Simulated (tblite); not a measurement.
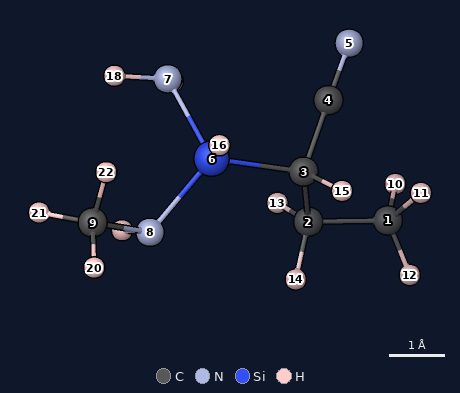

Starting structure of C₅H₁₃N₃Si. The picture is a ball-and-stick view, seen from a free direction.

Method: tblite, GFN2-xTB geometry optimisation, gas phase.

```xyz
22

C    -3.0811    0.6317    0.2701
C    -1.6738    0.6153   -0.2887
C    -0.8266   -0.0181    0.7905
C    -1.4119   -1.3608    0.9739
N    -1.8747   -2.4231    1.1520
Si    0.9355   -0.2517    0.3557
N     1.2522   -1.8945   -0.3143
N     1.6328    0.9139   -0.7747
C     3.0901    0.8716   -0.5840
H    -3.6828   -0.2041   -0.1813
H    -3.0564    0.3719    1.3554
H    -3.6046    1.5854    0.0992
H    -1.7177    0.0393   -1.2070
H    -1.4184    1.6709   -0.4926
H    -0.9499    0.5582    1.7198
H     1.7115   -0.1545    1.6193
H     0.5537   -2.0743   -1.0672
H     2.2359   -1.9636   -0.6294
H     1.4895    0.6291   -1.7781
H     3.4585    1.8382   -0.1901
H     3.6217    0.5083   -1.4625
H     3.3060    0.1301    0.2323
```

Q: What does the optimiser find from here?

A: The energy falls by 34.2 kcal/mol in 158 geometry steps. The atom that moves furthest after the best rigid fit is H19 (1.34 Å). By element the largest moves are H 1.34 Å, N 0.61 Å, Si 0.30 Å, C 0.24 Å. Among the contacts that change: C3–Si6 1.830 → 1.917 Å, Si6–N7 1.802 → 1.726 Å, Si6–N8 1.767 → 1.715 Å, C3–C4 1.476 → 1.425 Å. Among the angles between lasting bonds that change: Si6–N8–C9 106.8° → 122.0°, Si6–N7–H17 107.9° → 118.8°, Si6–N7–H18 109.9° → 119.9°. Among other motions, groups turn about C1–C2 by about 45°, C3–Si6 by about 25°.

Step by step:

```csv
step,"E − E(0), kcal/mol"
0,0.00
1,-2.78
2,-8.35
3,-11.22
4,-12.43
5,-14.35
6,-15.40
7,-16.48
8,-17.66
9,-19.04
10,-20.18
18,-25.79
26,-29.23
33,-31.44
41,-32.52
49,-33.39
57,-33.76
65,-33.87
72,-33.90
80,-33.93
88,-33.97
96,-34.03
103,-34.07
111,-34.10
119,-34.12
127,-34.15
135,-34.18
142,-34.19
150,-34.20
158,-34.21
```

Final geometry:

```xyz
22

C    -3.0542    0.7267    0.0906
C    -1.6154    0.4482   -0.3316
C    -0.7979   -0.1712    0.8054
C    -1.3553   -1.4239    1.1939
N    -1.7633   -2.4588    1.4710
Si    1.0303   -0.5313    0.3533
N     0.9343   -1.7930   -0.8208
N     1.7248    0.9274   -0.2207
C     3.1340    1.0443   -0.5042
H    -3.5429   -0.1941    0.4029
H    -3.0794    1.4266    0.9246
H    -3.6191    1.1553   -0.7347
H    -1.6079   -0.2281   -1.1887
H    -1.1425    1.3842   -0.6363
H    -0.8263    0.4909    1.6740
H     1.7780   -0.8405    1.5797
H     0.3139   -2.5698   -0.6501
H     1.7708   -2.1157   -1.2806
H     1.1807    1.5214   -0.8275
H     3.4500    2.0850   -0.4161
H     3.3931    0.6861   -1.5064
H     3.6838    0.4496    0.2206
```

The end point in the same view:

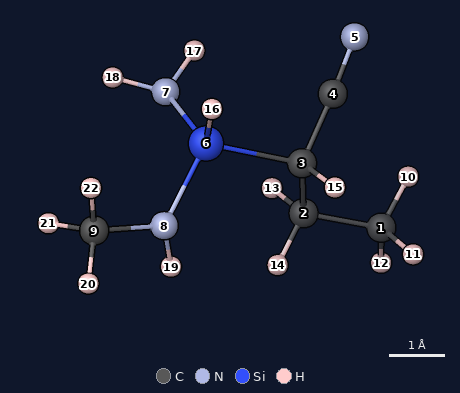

Time and hardware: the GFN2-xTB geometry optimisation behind this (22 atoms in its input) took 2.6 s on one thread of Arm Neoverse N1, with a peak memory of 0.18 GiB. The host was shared with other jobs.
